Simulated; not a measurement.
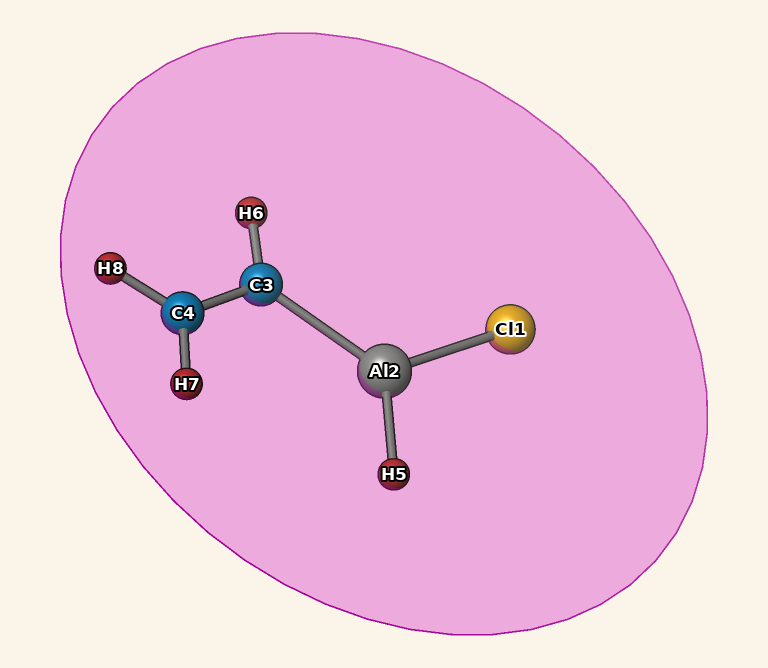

A disc through the centre of mass is drawn in. Depth is shown by fading: the farther an atom, the more it takes the colour of the background. Computed geometry: PBE0-D4/def2-TZVP optimisation. No frequency run is at hand to confirm it as a minimum.

Q: Is the plane of the disc a mirror plane of the structure?

A: Yes. The reflection leaves Cl1, Al2, C3, C4, H5, H6, H7, H8 in place. The point group is Cs.

Run time: the PBE0-D4/def2-TZVP run behind this (8 atoms in its input) took 17 s (wall time) on 2 threads of Arm Neoverse V2. The host was shared, and the program was a development build.
